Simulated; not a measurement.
# Single-point calculation of Ga32MgN32 (part 1 of 2)

System: Ga32MgN32 (defect cell, 65 atoms in the cell).
Method: DFT, HSE06, PAW, plane waves (unnamed code).

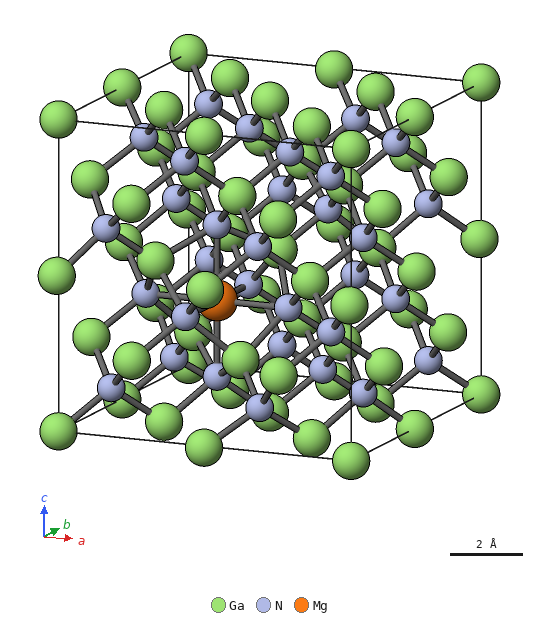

Fig. 1: The input geometry (ball-and-stick view of the cell of the calculation, seen slightly off an axis).

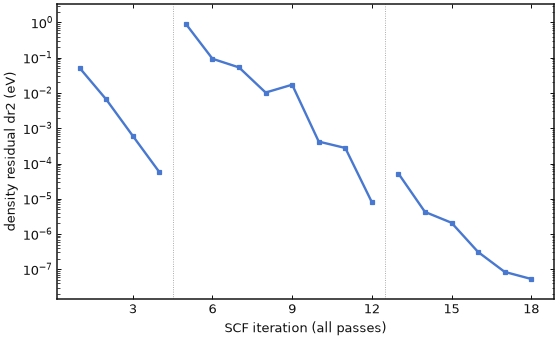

Fig. 2: Convergence of the self-consistent field: density residual dr2 against the SCF iteration. The run starts with a semilocal functional; after that each stretch between dotted lines is one SCF of the hybrid functional between two exact rebuilds of the exchange operator by the outer loop. Early passes are stopped at a loose threshold. The passes take 4, 8 and 6 iterations.

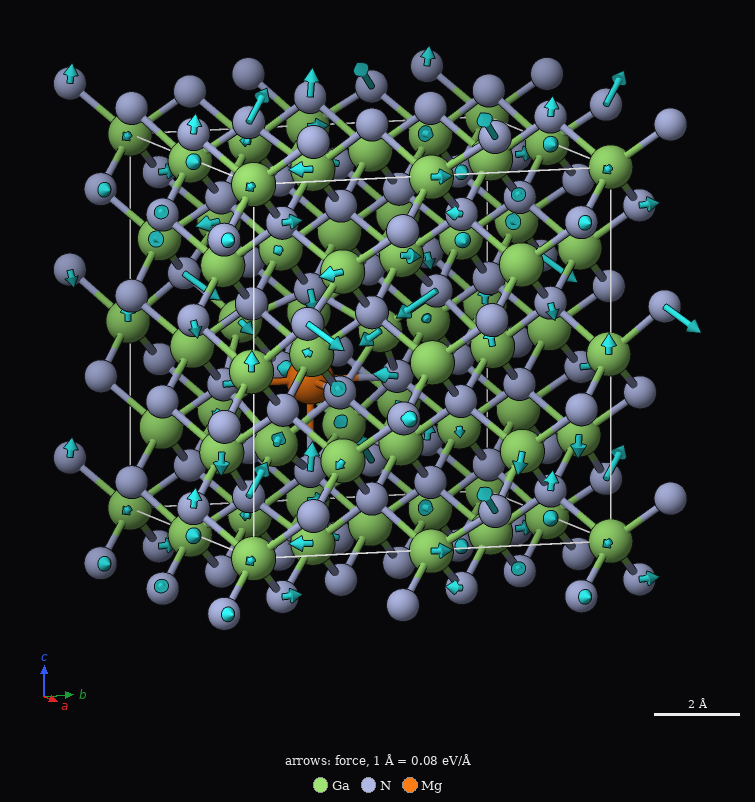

Fig. 3: Forces on the atoms as teal arrows (ball-and-stick view of the cell of the calculation, seen slightly off an axis; bonded neighbours outside the cell are drawn too); the smallest are left out. The largest act on N40 (0.10 eV/Å); N34, N35, N37 (0.09 eV/Å); N41, N49 (0.06 eV/Å); Ga8 (0.06 eV/Å), among others. Atoms are counted from 1 in the order of the input and aren't labelled in the picture. 

The input and output of the run follow.

## The input
```yaml
crystal:
  lattice:
    - [8.996242, 0.000000, 0.000000]
    - [0.000000, 8.996242, 0.000000]
    - [0.000000, 0.000000, 8.996242]
  atoms:
    - { symbol: Ga, position: [0.999936, 0.999859, 0.000000] }
    - { symbol: Ga, position: [0.995725, 0.995672, 0.499156] }
    - { symbol: Ga, position: [0.995733, 0.499006, 0.995805] }
    - { symbol: Ga, position: [0.001032, 0.500138, 0.500279] }
    - { symbol: Ga, position: [0.499074, 0.995648, 0.995798] }
    - { symbol: Ga, position: [0.500211, 0.000920, 0.500290] }
    - { symbol: Ga, position: [0.500201, 0.500118, 0.001126] }
    - { symbol: Ga, position: [0.520728, 0.520673, 0.520870] }
    - { symbol: Ga, position: [0.249723, 0.249655, 0.001230] }
    - { symbol: Ga, position: [0.229217, 0.229143, 0.520277] }
    - { symbol: Ga, position: [0.250794, 0.754068, 0.995860] }
    - { symbol: Ga, position: [0.249538, 0.748654, 0.500100] }
    - { symbol: Ga, position: [0.754157, 0.250703, 0.995854] }
    - { symbol: Ga, position: [0.748744, 0.249458, 0.500113] }
    - { symbol: Ga, position: [0.750067, 0.749975, 0.000030] }
    - { symbol: Ga, position: [0.754129, 0.754062, 0.498935] }
    - { symbol: Ga, position: [0.249711, 0.001055, 0.249772] }
    - { symbol: Ga, position: [0.250774, 0.995727, 0.754217] }
    - { symbol: Ga, position: [0.229148, 0.520148, 0.229287] }
    - { symbol: Ga, position: [0.249530, 0.499969, 0.748822] }
    - { symbol: Ga, position: [0.754154, 0.995703, 0.250840] }
    - { symbol: Ga, position: [0.750072, 0.999863, 0.750142] }
    - { symbol: Ga, position: [0.748739, 0.499957, 0.249607] }
    - { symbol: Ga, position: [0.754140, 0.498803, 0.754207] }
    - { symbol: Ga, position: [0.001147, 0.249640, 0.249788] }
    - { symbol: Ga, position: [0.995804, 0.250714, 0.754207] }
    - { symbol: Ga, position: [0.995804, 0.754085, 0.250849] }
    - { symbol: Ga, position: [0.999969, 0.749988, 0.750136] }
    - { symbol: Ga, position: [0.520245, 0.229085, 0.229286] }
    - { symbol: Ga, position: [0.500045, 0.249450, 0.748829] }
    - { symbol: Ga, position: [0.500025, 0.748624, 0.249624] }
    - { symbol: Ga, position: [0.498877, 0.754061, 0.754201] }
    - { symbol: N, position: [0.124583, 0.124505, 0.124642] }
    - { symbol: N, position: [0.112256, 0.112174, 0.637462] }
    - { symbol: N, position: [0.112249, 0.637346, 0.112296] }
    - { symbol: N, position: [0.124420, 0.625036, 0.625192] }
    - { symbol: N, position: [0.637432, 0.112158, 0.112285] }
    - { symbol: N, position: [0.625137, 0.124309, 0.625203] }
    - { symbol: N, position: [0.625131, 0.625034, 0.124484] }
    - { symbol: N, position: [0.637460, 0.637383, 0.637514] }
    - { symbol: N, position: [0.374841, 0.374762, 0.131748] }
    - { symbol: N, position: [0.374682, 0.374573, 0.618085] }
    - { symbol: N, position: [0.374779, 0.874739, 0.125638] }
    - { symbol: N, position: [0.374704, 0.874625, 0.623927] }
    - { symbol: N, position: [0.874831, 0.374689, 0.125627] }
    - { symbol: N, position: [0.874740, 0.374634, 0.623917] }
    - { symbol: N, position: [0.874872, 0.874766, 0.123650] }
    - { symbol: N, position: [0.874713, 0.874616, 0.626045] }
    - { symbol: N, position: [0.374864, 0.131575, 0.374908] }
    - { symbol: N, position: [0.374758, 0.125486, 0.874911] }
    - { symbol: N, position: [0.374662, 0.617925, 0.374744] }
    - { symbol: N, position: [0.374724, 0.623770, 0.874790] }
    - { symbol: N, position: [0.874840, 0.125491, 0.374819] }
    - { symbol: N, position: [0.874869, 0.123508, 0.874909] }
    - { symbol: N, position: [0.874732, 0.623780, 0.374768] }
    - { symbol: N, position: [0.874721, 0.625900, 0.874773] }
    - { symbol: N, position: [0.131676, 0.374761, 0.374898] }
    - { symbol: N, position: [0.125574, 0.374682, 0.874893] }
    - { symbol: N, position: [0.125572, 0.874753, 0.374834] }
    - { symbol: N, position: [0.123603, 0.874766, 0.874926] }
    - { symbol: N, position: [0.618020, 0.374573, 0.374746] }
    - { symbol: N, position: [0.623861, 0.374638, 0.874798] }
    - { symbol: N, position: [0.623862, 0.874626, 0.374763] }
    - { symbol: N, position: [0.625991, 0.874616, 0.874773] }
    - { symbol: Mg, position: [0.375213, 0.375152, 0.375203] }
  symmetry: { detect: false }
kpoints:
  mp_grid: { grid: [1, 1, 1], shift: [0.25, 0.25, 0.25] }
hamiltonian:
  xc: hse06
scf:
  occupations: { method: fermi_dirac, width: 0.01 }
output:
  forces: true
  eigenvalues: true
  populations: true
  eigenstates: { kpoints: [[0.25, 0.25, 0.25]], e_range: [-6.0, 6.0], localisation: true }
```

Run as:
```bash
dft run in.yaml --threads 8 --pin off --max-ram 17100MiB --runs-dir r --events-out ev --progress --plain
```

## The program's output
```
Pseudopotentials: kind: paw
Functional definition: HSE06
  parameter a = 0.25
  parameter omega = 0.11/bohr
  exchange = pbe_x - a*pbe_x_sr(omega) + a*exact_x_sr(omega)
  correlation = pbe_c
Crystal: 65 atoms, lattice volume = 728.087 Å³
Basis set: ecut = 420 eV, 14147 PW (Γ), exchange–correlation on 128×128×128 points (8 copies of the dense FFT grid, shifted against one another)
Bands: 358, of which v1, the nominal top of the filled ones, is band 293 counted from 1 (292 counted from 0)
Symmetry: 1 space group operations
k-points: 1
Non-local potential: Ga, projectors of the file, l = 0: 2, l = 1: 2, l = 2: 3, l = 3: 1
Non-local potential: N, projectors of the file, l = 0: 2, l = 1: 2, l = 2: 1
Non-local potential: Mg, projectors of the file, l = 0: 3, l = 1: 2, l = 2: 1
PAW form: soft (Blöchl's): semilocal exchange-correlation on the pseudo side does not see the compensation charge
PAW frozen core: Ga, regenerated for the run's functional, and the local potential with it (the file was generated under x = pbe(κ = 0.804, μ = 0.2195149727645171), c = pbe(β = 0.06672455060314922))
PAW frozen core: N, regenerated for the run's functional, and the local potential with it (the file was generated under x = pbe(κ = 0.804, μ = 0.2195149727645171), c = pbe(β = 0.06672455060314922))
PAW frozen core: Mg, regenerated for the run's functional, and the local potential with it (the file was generated under x = pbe(κ = 0.804, μ = 0.2195149727645171), c = pbe(β = 0.06672455060314922))
PAW one-centre angular grid: Ga, 590 points (default); XC on 64 Gauss nodes
PAW one-centre angular grid: N, 110 points (default); XC on 64 Gauss nodes
PAW one-centre angular grid: Mg, 110 points (default); XC on 96 Gauss nodes
Initial density: superposition of atomic densities (neutral atoms: chi_scale 0, normalization atom), corrected by the library's trained network
Initial wavefunctions: pseudopotential atomic-orbital guess
Functional: x = pbe(κ = 0.804, μ = 0.2195149727645171), c = pbe(β = 0.06672455060314922), warm-up for x = pbe(κ = 0.804, μ = 0.2195149727645171) + 0.25 (exact − pbe) at short range (hse, ω = 0.20786987370883472 Å⁻¹), c = pbe(β = 0.06672455060314922); HSE06 as pw.x's `hse` composes it (authors' and Libxc's form: `xc: wpbeh`)
SCF iter   1: F=—  HF=-135289.559723 eV  |F-HF|=—  |Δ(HF+E_count)|=         —  Δρ=2.91e-3  dr2=5.11e-2  ethr=1.77e-3  ⟨swp⟩=9.0  Hψ=1597  notcnv=0
preconditioner: auto → none  [insulator: Δε(μ)=1.037 eV  Ē_g=16.578 eV  σ=0.010 eV  W_gap=1.00  n_scr=250 (ndim 8)  ℏωp=33.1 eV  f_vac=0.000  D(μ)=0.00/eV (n_scr^D=0)]
SCF iter   2: F=—  HF=-135289.567793 eV  |F-HF|=—  |Δ(HF+E_count)|=   8.07e-3  Δρ=1.10e-3  dr2=6.55e-3  ethr=8.71e-6  ⟨swp⟩=8.0  Hψ=1155  notcnv=0  defer=8
iter 3 solved again at ethr=1.03e-7 eV; its pass at ethr=1.12e-6 eV (dr2=6.05e-4 eV) is discarded
SCF iter   3: F=—  HF=-135289.568915 eV  |F-HF|=—  |Δ(HF+E_count)|=   1.12e-3  Δρ=3.31e-4  dr2=6.06e-4  ethr=1.03e-7  ⟨swp⟩=4.0  Hψ=1626  notcnv=0  defer=4
SCF iter   4: F=-135289.569023 eV  HF=-135289.569035 eV  |F-HF|=1.17e-5  |Δ(HF+E_count)|=   1.20e-4  Δρ=1.11e-4  dr2=5.70e-5  ethr=1.03e-7  ⟨swp⟩=5.0  Hψ=805  notcnv=0  defer=4
SCF 1 stopped early in 4 iterations: F = -135289.569023 eV  dr2 = 5.70e-5
  greatest PAW one-centre occupation: 1.000 electrons in one spin orbital (limit 2), on the Mg atom at site 64 (counted from 0), in its partial waves of l = 0
Initial density: handed on by an earlier stage of this run
Initial wavefunctions: those handed on with the density
Functional: x = pbe(κ = 0.804, μ = 0.2195149727645171) + 0.25 (exact − pbe) at short range (hse, ω = 0.20786987370883472 Å⁻¹), c = pbe(β = 0.06672455060314922); HSE06 as pw.x's `hse` composes it (authors' and Libxc's form: `xc: wpbeh`)
Exchange kernel: α = 0.2500, screened, ω = 0.2079 Å⁻¹, Wigner–Seitz truncation, v(0) = 849.7016 eV·Å³, q-mesh 1×1×1, nearest image of the exchange supercell L = 9.00 Å, pair-density grid 45×45×45, without the augmentation charges, whose exchange is taken in its separable form (sized by the pseudopotential files, 64×64×64 at the most), smooth part of the exchange summed in real space on grids 48×60
Frozen-core exchange: fock
SCF iter   1: F=—  HF=-135305.285710 eV  |F-HF|=—  |Δ(HF+E_count)|=         —  Δρ=1.76e-2  dr2=9.05e-1  ethr=9.72e-8  ⟨swp⟩=13.0  Hψ=2160  notcnv=0
preconditioner: auto → none  [insulator: Δε(μ)=1.256 eV  Ē_g=19.669 eV  σ=0.010 eV  W_gap=1.00  n_scr=250 (ndim 8)  ℏωp=33.1 eV  f_vac=0.000  D(μ)=0.00/eV (n_scr^D=0)]
SCF iter   2: F=—  HF=-135304.832675 eV  |F-HF|=—  |Δ(HF+E_count)|=   4.53e-1  Δρ=4.18e-3  dr2=9.34e-2  ethr=9.72e-8  ⟨swp⟩=5.0  Hψ=1693  notcnv=0
SCF iter   3: F=—  HF=-135305.077592 eV  |F-HF|=—  |Δ(HF+E_count)|=   2.45e-1  Δρ=4.32e-3  dr2=5.31e-2  ethr=9.72e-8  ⟨swp⟩=5.0  Hψ=1623  notcnv=0
SCF iter   4: F=—  HF=-135305.069022 eV  |F-HF|=—  |Δ(HF+E_count)|=   8.57e-3  Δρ=1.52e-3  dr2=1.03e-2  ethr=9.72e-8  ⟨swp⟩=4.0  Hψ=1371  notcnv=0
SCF iter   5: F=—  HF=-135305.071326 eV  |F-HF|=—  |Δ(HF+E_count)|=   2.30e-3  Δρ=8.41e-4  dr2=1.72e-2  ethr=9.72e-8  ⟨swp⟩=4.0  Hψ=1381  notcnv=0
SCF iter   6: F=—  HF=-135305.068189 eV  |F-HF|=—  |Δ(HF+E_count)|=   3.14e-3  Δρ=1.03e-4  dr2=4.19e-4  ethr=9.72e-8  ⟨swp⟩=5.0  Hψ=1177  notcnv=0
SCF iter   7: F=—  HF=-135305.073017 eV  |F-HF|=—  |Δ(HF+E_count)|=   4.83e-3  Δρ=2.85e-4  dr2=2.76e-4  ethr=1.68e-8  ⟨swp⟩=5.0  Hψ=1370  notcnv=0
SCF iter   8: F=-135305.072824 eV  HF=-135305.072827 eV  |F-HF|=2.82e-6  |Δ(HF+E_count)|=   1.90e-4  Δρ=3.93e-5  dr2=8.02e-6  ethr=1.68e-8  ⟨swp⟩=4.0  Hψ=1126  notcnv=0
SCF 2 stopped early in 8 iterations: F = -135305.072824 eV  dr2 = 8.02e-6
  Residual-converged pass: ⟨swp⟩=4.0  Hψ=766  notcnv=0  max |occ|·‖R‖ = 5.1e-6 eV (tolerance 6.7e-6 eV)  dr2=8.04e-6  dr2_onsite=1.37e-6  max |Δocc| = 0.0e0
hybrid outer 1: dexx = +2.779e-1 eV, tail = 6.39e-4 eV
```

Cost: a run of the HSE06 single point behind this (65 atoms in its input) took 14 s of wall time on one NVIDIA GB200 GPU, with 8 threads of Arm Neoverse V2. The host was shared with other jobs. The unnamed code was a development build.
